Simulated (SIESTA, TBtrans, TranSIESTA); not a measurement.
# Transport through K chain with two Al atoms in line, part 3 of 5

How does K chain with two Al atoms in line carry current as the voltage rises? The current runs along the third cell vector; the first and last atoms are layers of the leads.

SIESTA 5.4.2, TranSIESTA 5.4.2 and TBtrans 5.4.2; PBEsol, numerical atomic orbitals (DZP), PseudoDojo norm-conserving files converted to PSML; Green functions with half-infinite leads (the session's first sound run).

So far, transmission at the Fermi level: step 4 (transmission at zero bias, case first run) 0.639. Also open channels of the lead: step 4 1.000.

### Step 6. Transmission and current under bias, bias 0.25 V

This step: PBEsol, numerical atomic orbitals (DZP), PseudoDojo norm-conserving files converted to PSML; open system by non-equilibrium Green functions (TBtrans 5.4.2).

The transmission is formed anew from the Hamiltonian under bias, and the current is its integral weighted by the difference of the leads' Fermi functions.

Contents of TBT.fdf:

```
TS.Voltage 0.25 eV
%block TBT.k
  1 0 0 0.0
  0 1 0 0.0
  0 0 1 0.0
%endblock TBT.k
%block TBT.Contour.line
  from -2.0125 eV to 2.0125 eV
  delta 0.025 eV
  method mid-rule
%endblock TBT.Contour.line
TBT.T.Bulk true
TBT.DOS.Gf true
TBT.T.Eig 3
TBT.Elecs.Eta 0.0001 eV
TBT.DOS.A true
TBT.Current.Orb true
%include DEV.fdf
```

The run is started by

```
$ OMP_NUM_THREADS=1 mpirun -n 4 tbtrans TBT.fdf > main.tbt0.25.out
```

What it wrote:

```text
[set-up: chosen lines alone; mixer, timer, moment and ruler lines and repeats of a warning are left out throughout]
                           *  WELCOME TO TBtrans  *
reinit: Reading from file TBT.fdf
reinit: System Label: DEV
tbt: Number of transport k-points = 1
tbt: Electronic temperature (reference)             =  300.0000 K
tbt: Voltage                                        =    0.2500 Volts
tbt:           >> Electrodes <<
tbt: >> Left
tbt:   Chemical shift                               =    0.125000 eV
tbt:   Electronic temperature                       =  300.000000 K
tbt:   Electrode self-energy imaginary Eta          =  0.1000E-03 eV
tbt: >> Right
tbt:   Chemical shift                               =   -0.125000 eV
tbt:   Electronic temperature                       =  300.000000 K
tbt:   Electrode self-energy imaginary Eta          =  0.1000E-03 eV
ts:              >> TBtrans contour <<
 Left principal cell is perfect!
 Right principal cell is perfect!
Region (6): [A]-device
  [ 3 -- 8 ]
  [ 1 -- 2 ]
  [ 3 -- 4 ]
  [ 9 -- 10 ]
  [ 7 -- 8 ]
Region (4): [TRI] device region
tbt: [memory] sum of electrode and sparse: 235.984 kB
tbt: Estimated file size of DEV.TBT.nc: 2.021 MB
[...]
Currents (ensure entire Fermi function window):
Left -> Right, V [V] / I [A]: 0.250000     V / 0.690311E-05 A
Left -> Right, V [V] / P [W]: 0.250000     V / -.933087E-06 W
```

Run time: 0.67 s. Hardware: 4 MPI ranks of Arm Neoverse V2, shared host; peak memory 0.19 GiB.

Numbers from this step:

```
transmission at the Fermi level : 0.7138
current                         : 1.38e-5 A, both spins
```

One spin; bias 0.25 V; set to 0 where a lead has no channel. The transmission by energy, zero at the mean Fermi level:

```
energy (eV)  transmission
    -2.0000             0
    -1.7500             0
    -1.5000             0
    -1.2500             0
    -1.0000             0
    -0.7500             0
    -0.5000         0.970
    -0.2500         0.927
     0.0000         0.714
     0.2500         0.480
     0.5000         0.332
     0.7500         0.254
     1.0000         0.208
     1.2500         0.160
     1.5000        7.5e-5
     1.7500          1.98
     2.0000          1.14
```

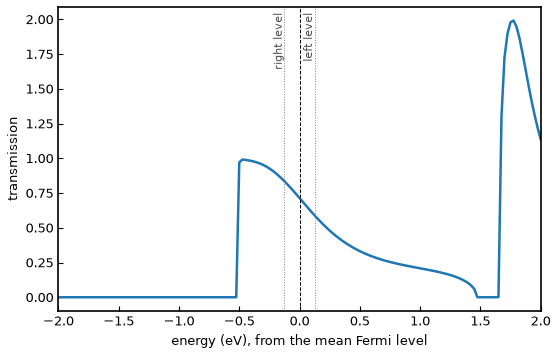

Transmission, plotted against energy.

The current is 13.8 μA for both spins, so I/V is 0.713 G0. TBtrans prints one spin, half of that. By hand: Landauer's sum over the window from -0.125 to 0.125 eV: T at five even points is 0.835, 0.776, 0.714, 0.650, 0.589, Simpson's rule gives a mean of 0.713, and I ≈ 77.48 µS × 0.713 × 0.25 V = 13.8 μA, with sharp Fermi edges.

### Step 7. Self-consistent junction under bias, bias 0.5 V

This step: PBEsol, numerical atomic orbitals (DZP), PseudoDojo norm-conserving files converted to PSML; open system by non-equilibrium Green functions (TranSIESTA 5.4.2).

The bias moves on to 0.5 V from the last converged density.

Contents of DEV.fdf:

```
SystemLabel DEV
NumberOfAtoms 10
NumberOfSpecies 2
%block ChemicalSpeciesLabel
  1 19 K
  2 13 Al
%endblock ChemicalSpeciesLabel
LatticeConstant 1.0 Ang
%block LatticeVectors
  9.000000 0.000000 0.000000
  0.000000 9.000000 0.000000
  0.000000 0.000000 37.457800
%endblock LatticeVectors
AtomicCoordinatesFormat Ang
%block AtomicCoordinatesAndAtomicSpecies
  4.500000 4.500000 2.050000 1
  4.500000 4.500000 6.150000 1
  4.500000 4.500000 10.250000 1
  4.500000 4.500000 14.350000 1
  4.500000 4.500000 17.528900 2
  4.500000 4.500000 19.928900 2
  4.500000 4.500000 23.107800 1
  4.500000 4.500000 27.207800 1
  4.500000 4.500000 31.307800 1
  4.500000 4.500000 35.407800 1
%endblock AtomicCoordinatesAndAtomicSpecies
XC.Functional GGA
XC.Authors PBEsol
PAO.BasisSize DZP
PAO.EnergyShift 0.01 Ry
PAO.SplitNorm 0.15
Mesh.Cutoff 300 Ry
ElectronicTemperature 300 K
Spin non-polarized
MaxSCFIterations 120
SCF.MustConverge true
SCF.DM.Tolerance 0.002
SCF.H.Tolerance 0.03 eV
TS.SCF.DM.Tolerance 0.0001
TS.SCF.H.Tolerance 3.675e-04 Ry
SCF.Mixer.Method Pulay
SCF.Mixer.Weight 0.1
SCF.Mixer.History 4
WriteMullikenPop 1
%block kgrid.MonkhorstPack
  1 0 0 0.0
  0 1 0 0.0
  0 0 5 0.0
%endblock kgrid.MonkhorstPack
%block TS.Elecs
  Left
  Right
%endblock TS.Elecs
%block TS.Elec.Left
  HS ELEC.TSHS
  DM-init bulk
  chemical-potential Left
  semi-inf-direction -A3
  electrode-position 1
  bulk true
  Eta 0.0001 eV
  Out-of-core true
  tbt.Out-of-core false
%endblock TS.Elec.Left
%block TS.Elec.Right
  HS ELEC.TSHS
  DM-init bulk
  chemical-potential Right
  semi-inf-direction +A3
  electrode-position end -1
  bulk true
  Eta 0.0001 eV
  Out-of-core true
  tbt.Out-of-core false
%endblock TS.Elec.Right
%block TS.ChemPots
  Left
  Right
%endblock TS.ChemPots
%block TS.ChemPot.Left
  mu V/2
  contour.eq
    begin
      C-Left
      T-Left
    end
%endblock TS.ChemPot.Left
%block TS.Contour.C-Left
  part circle
  from -60.0 eV + V/2 to -10 kT + V/2
  points 40
  method g-legendre
%endblock TS.Contour.C-Left
%block TS.Contour.T-Left
  part tail
  from prev to inf
  points 10
  method g-fermi
%endblock TS.Contour.T-Left
%block TS.ChemPot.Right
  mu -V/2
  contour.eq
    begin
      C-Right
      T-Right
    end
%endblock TS.ChemPot.Right
%block TS.Contour.C-Right
  part circle
  from -60.0 eV - V/2 to -10 kT - V/2
  points 40
  method g-legendre
%endblock TS.Contour.C-Right
%block TS.Contour.T-Right
  part tail
  from prev to inf
  points 10
  method g-fermi
%endblock TS.Contour.T-Right
TS.Elecs.Neglect.Principal true
TS.Contours.Eq.Pole 2.5 eV
%block TS.Contours.nEq
  neq
%endblock TS.Contours.nEq
%block TS.Contour.nEq.neq
  part line
  from -|V|/2 - 5 kT to |V|/2 + 5 kT
  delta 0.02 eV
  method mid-rule
%endblock TS.Contour.nEq.neq
SaveElectrostaticPotential true
DM.UseSaveDM true
SolutionMethod transiesta
TS.Voltage 0.5 eV
TS.SCF.dQ.Converge false
TS.Contours.nEq.Eta 0.005 eV
```

The run is started by

```
$ OMP_NUM_THREADS=1 mpirun -n 4 siesta DEV.fdf > main.scf0.5.out
```

What it wrote:

```text
[...]
initatomlists: Number of atoms, orbitals, and projectors:     10    98   180
siesta: k-grid: Number of k-points = 3
ts: Voltage                                         =    0.5000 Volts
Attempting to read DM, EDM from TSDE file... Succeeded...
InitMesh: MESH = 96 x 96 x 400 = 3686400
[...]
iscf     Eharris(eV)        E_KS(eV)     FreeEng(eV)     dDmax    Ef(eV) dHmax(eV)
[...]
ts-scf:   27    -8218.988434    -8218.985870    -8218.985870  0.000265 -2.353360  0.009012
ts-q:    41.762    17.723     0.223    17.723     0.275 -0.174E-01
[...]
ts-q:    41.763    17.723     0.223    17.723     0.275 -0.165E-01
ts-scf:   30    -8218.984040    -8218.983698    -8218.983698  0.000044 -2.353360  0.001899
[...]
SCF Convergence by DM+H criterion
max |DM_out - DM_in|         :     0.0000439827
max |H_out - H_in|      (eV) :     0.0018985808
     Q(TS) - Q(dev)          :    -0.0165017306
SCF cycle converged after 30 iterations
Total charge                  [Q]  :     77.98350
Excess charge                [dQ]  : -1.65017E-02
siesta:         Total =   -6639.547528
siesta:         Fermi =      -2.353360
dhscf: Vacuum level (max, mean) =    0.984800    0.264876 eV
Job completed
```

The job ended after 36 s (4 MPI ranks; peak memory 1.3 GiB).

The potential energy less that at 0 V, bias 0.5 V oscillates, so the rows of the table below give means over windows of 2 Å about each position, cut where the curve ends. Its maxima inside the range that stand out by 2 % of the span (Å: eV): 11.3: 0.131, 17.7: 0.269, 19.7: 0.326, 23.2: 0.0164, 33.3: -0.228. Its minima: 8.5: 0.0537, 15.7: -0.0625, 18.6: 0.194, 21.4: -0.0330, 30.2: -0.254.

Electrostatic, mean over the points within 1.5 Å of the atoms' projections. Table of potential energy less that at 0 V, bias 0.5 V by z; means over each step:

```
z (Å)  potential energy less that at 0 V, bias 0.5 V (eV)
    0                                               0.244
    2                                               0.226
    4                                               0.196
    6                                               0.169
    8                                              0.0810
   10                                              0.0988
   12                                               0.115
   14                                              0.0239
   16                                            -0.00770
   18                                               0.226
   20                                               0.214
   22                                            -0.00916
   24                                            -0.00585
   26                                              -0.133
   28                                              -0.218
   30                                              -0.250
   32                                              -0.234
   34                                              -0.229
   36                                              -0.239
```

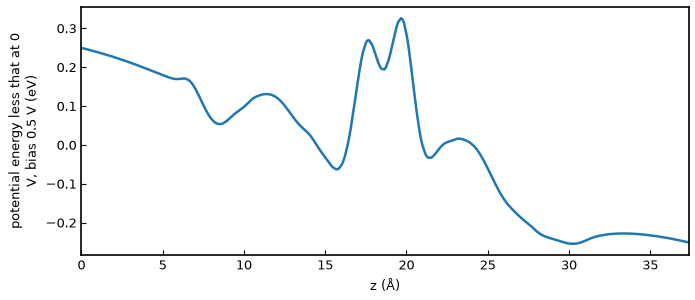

Potential energy less that at 0 V, bias 0.5 V, plotted against z.

The open region is not held to a fixed charge; it ends 0.017 electron under neutrality, which is small. Over a third of the bias falls in the electrode layers or within 2 Å of them; a longer scattering region was not tried.

### Step 8. Transmission and current under bias, bias 0.5 V

This step: PBEsol, numerical atomic orbitals (DZP), PseudoDojo norm-conserving files converted to PSML; open system by non-equilibrium Green functions (TBtrans 5.4.2).

TBT.fdf, as its differences from that of step 6:

```diff
@@ -1,2 +1,2 @@
-TS.Voltage 0.25 eV
+TS.Voltage 0.5 eV
 %block TBT.k
```

The run is started by

```
$ OMP_NUM_THREADS=1 mpirun -n 4 tbtrans TBT.fdf > main.tbt0.5.out
```

What it wrote:

```text
[set-up: chosen lines alone; mixer, timer, moment and ruler lines and repeats of a warning are left out throughout]
                           *  WELCOME TO TBtrans  *
reinit: Reading from file TBT.fdf
reinit: System Label: DEV
tbt: Number of transport k-points = 1
tbt: Electronic temperature (reference)             =  300.0000 K
tbt: Voltage                                        =    0.5000 Volts
tbt:           >> Electrodes <<
tbt: >> Left
tbt:   Chemical shift                               =    0.250000 eV
tbt:   Electronic temperature                       =  300.000000 K
[...]
tbt:   Chemical shift                               =   -0.250000 eV
tbt:   Electronic temperature                       =  300.000000 K
tbt:   Electrode self-energy imaginary Eta          =  0.1000E-03 eV
ts:              >> TBtrans contour <<
 Left principal cell is perfect!
 Right principal cell is perfect!
Region (6): [A]-device
  [ 3 -- 8 ]
  [ 1 -- 2 ]
  [ 3 -- 4 ]
  [ 9 -- 10 ]
  [ 7 -- 8 ]
Region (4): [TRI] device region
tbt: [memory] sum of electrode and sparse: 235.984 kB
tbt: Estimated file size of DEV.TBT.nc: 2.021 MB
[...]
Currents (ensure entire Fermi function window):
Left -> Right, V [V] / I [A]: 0.500000     V / 0.143657E-04 A
Left -> Right, V [V] / P [W]: 0.500000     V / -.406187E-05 W
```

Elapsed: 0.67 s, on 4 MPI ranks; peak memory 0.19 GiB.

One spin; bias 0.5 V; set to 0 where a lead has no channel. The transmission by energy, zero at the mean Fermi level:

```
energy (eV)  transmission
    -2.0000             0
    -1.7500             0
    -1.5000             0
    -1.2500             0
    -1.0000             0
    -0.7500             0
    -0.5000             0
    -0.2500         0.988
     0.0000         0.738
     0.2500         0.490
     0.5000         0.357
     0.7500         0.284
     1.0000         0.232
     1.2500         0.157
     1.5000        3.1e-5
     1.7500       0.00293
     1.9000          1.98
     2.0000          1.56
```

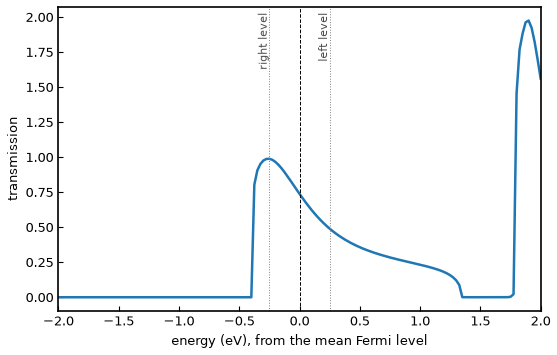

Transmission against energy.

The current is 28.7 μA for both spins, so I/V is 0.742 G0. TBtrans prints one spin, half of that. By hand: Landauer's sum over the window from -0.25 to 0.25 eV: T at five even points is 0.988, 0.893, 0.738, 0.597, 0.490, Simpson's rule gives a mean of 0.743, and I ≈ 77.48 µS × 0.743 × 0.5 V = 28.8 μA, with sharp Fermi edges.

### Step 9. The open system under bias, bias 0.75 V

This step: PBEsol, numerical atomic orbitals (DZP), PseudoDojo norm-conserving files converted to PSML; open system by non-equilibrium Green functions (TranSIESTA 5.4.2).

The bias moves on to 0.75 V from the last converged density.

DEV.fdf, as its differences from that of step 7:

```diff
@@ -133,3 +133,3 @@
 SolutionMethod transiesta
-TS.Voltage 0.5 eV
+TS.Voltage 0.75 eV
 TS.SCF.dQ.Converge false
```

The run is started by

```
$ OMP_NUM_THREADS=1 mpirun -n 4 siesta DEV.fdf > main.scf0.75.out
```

What it wrote:

```text
[...]
initatomlists: Number of atoms, orbitals, and projectors:     10    98   180
siesta: k-grid: Number of k-points = 3
ts: Voltage                                         =    0.7500 Volts
Attempting to read DM, EDM from TSDE file... Succeeded...
InitMesh: MESH = 96 x 96 x 400 = 3686400
[...]
iscf     Eharris(eV)        E_KS(eV)     FreeEng(eV)     dDmax    Ef(eV) dHmax(eV)
[...]
ts-scf:   40    -8219.127272    -8219.127481    -8219.127481  0.000083 -2.353360  0.005665
ts-q:    41.766    17.723     0.131    17.723     0.263 -0.117E+00
[...]
ts-q:    41.765    17.723     0.131    17.723     0.263 -0.118E+00
ts-scf:   43    -8219.126989    -8219.126413    -8219.126413  0.000030 -2.353360  0.002179
[...]
SCF Convergence by DM+H criterion
max |DM_out - DM_in|         :     0.0000300471
max |H_out - H_in|      (eV) :     0.0021790670
     Q(TS) - Q(dev)          :    -0.1178563735
SCF cycle converged after 43 iterations
Total charge                  [Q]  :     77.88214
Excess charge                [dQ]  : -1.17856E-01
siesta:         Total =   -6639.690243
siesta:         Fermi =      -2.353360
dhscf: Vacuum level (max, mean) =    0.900372    0.181264 eV
Job completed
```

Elapsed: 49 s, on 4 MPI ranks; peak memory 1.3 GiB.

The potential energy less that at 0 V, bias 0.75 V oscillates, so the rows of the table below give means over windows of 5 Å about each position, cut where the curve ends. Its maxima inside the range that stand out by 2 % of the span (Å: eV): 12.3: 0.197, 17.7: 0.240, 19.5: 0.163, 24.3: -0.237, 33.7: -0.314. Its minima: 8.5: -0.397, 15.8: -0.278, 18.7: 0.0948, 21.5: -0.346, 29.2: -0.421.

Electrostatic, mean over the points within 1.5 Å of the atoms' projections. Potential energy less that at 0 V, bias 0.75 V against z; means over each step:

```
z (Å)  potential energy less that at 0 V, bias 0.75 V (eV)
    0                                                0.325
    5                                                0.101
   10                                               -0.115
   15                                              -0.0490
   20                                              -0.0460
   25                                               -0.282
   30                                               -0.385
   35                                               -0.331
```

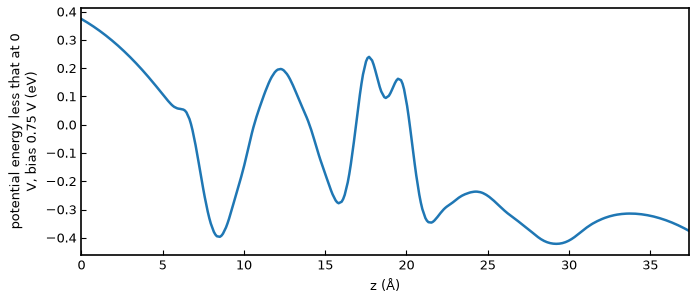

Potential energy less that at 0 V, bias 0.75 V against z.

The open region is not held to a fixed charge; it ends 0.12 electron under neutrality, which is much: levels can be shifted. Over a third of the bias falls in the electrode layers or within 2 Å of them; a longer scattering region was not tried.

### Step 10. Transmission and current under bias, bias 0.75 V

This step: PBEsol, numerical atomic orbitals (DZP), PseudoDojo norm-conserving files converted to PSML; open system by non-equilibrium Green functions (TBtrans 5.4.2).

TBT.fdf, as its differences from that of step 8:

```diff
@@ -1,2 +1,2 @@
-TS.Voltage 0.5 eV
+TS.Voltage 0.75 eV
 %block TBT.k
```

The run is started by

```
$ OMP_NUM_THREADS=1 mpirun -n 4 tbtrans TBT.fdf > main.tbt0.75.out
```

What it wrote:

```text
[set-up: chosen lines alone; mixer, timer, moment and ruler lines and repeats of a warning are left out throughout]
                           *  WELCOME TO TBtrans  *
reinit: Reading from file TBT.fdf
reinit: System Label: DEV
tbt: Number of transport k-points = 1
tbt: Electronic temperature (reference)             =  300.0000 K
tbt: Voltage                                        =    0.7500 Volts
tbt:           >> Electrodes <<
tbt: >> Left
tbt:   Chemical shift                               =    0.375000 eV
tbt:   Electronic temperature                       =  300.000000 K
[...]
tbt:   Chemical shift                               =   -0.375000 eV
tbt:   Electronic temperature                       =  300.000000 K
tbt:   Electrode self-energy imaginary Eta          =  0.1000E-03 eV
ts:              >> TBtrans contour <<
 Left principal cell is perfect!
 Right principal cell is perfect!
Region (6): [A]-device
  [ 3 -- 8 ]
  [ 1 -- 2 ]
  [ 3 -- 4 ]
  [ 9 -- 10 ]
  [ 7 -- 8 ]
Region (4): [TRI] device region
tbt: [memory] sum of electrode and sparse: 235.984 kB
tbt: Estimated file size of DEV.TBT.nc: 2.021 MB
[...]
Currents (ensure entire Fermi function window):
Left -> Right, V [V] / I [A]: 0.750000     V / 0.896671E-05 A
Left -> Right, V [V] / P [W]: 0.750000     V / -.308348E-05 W
```

It took 0.66 s on 4 MPI ranks; peak memory 0.2 GiB.

One spin; bias 0.75 V; set to 0 where a lead has no channel. Transmission against energy, zero at the mean Fermi level:

```
energy (eV)  transmission
    -2.0000             0
    -1.7500             0
    -1.5000             0
    -1.2500             0
    -1.0000             0
    -0.7500             0
    -0.5000             0
    -0.2500         0.435
     0.0000         0.351
     0.2500         0.312
     0.5000         0.330
     0.7500         0.290
     1.0000         0.190
     1.2500        7.9e-5
     1.5000        2.7e-5
     1.7500         0.122
     1.9500         0.691
     2.0000         0.589
```

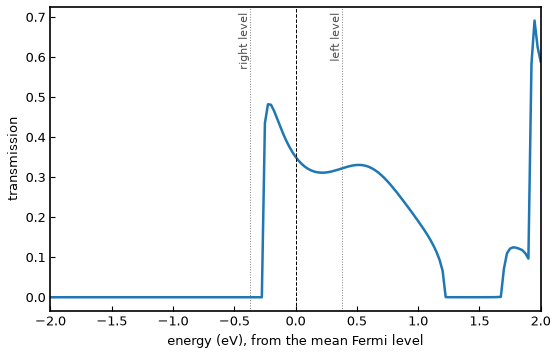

Transmission against energy.

The current is 17.9 μA for both spins, so I/V is 0.309 G0. TBtrans prints one spin, half of that.

(Part 3 of 5 ends here.)

[Logs are printed without paths, hosts, clocks, repeated set-up lines and the standing remarks that a program may print on its own settings, such as how far it seeks lower states.]

[Hosts, paths, dates, database ids (printed as entryN), source tags and the programs' standing remarks are cut or masked in the printed files.]

[The hand estimate by Mott's formula is printed only where it lies within 25 % of the full integral.]
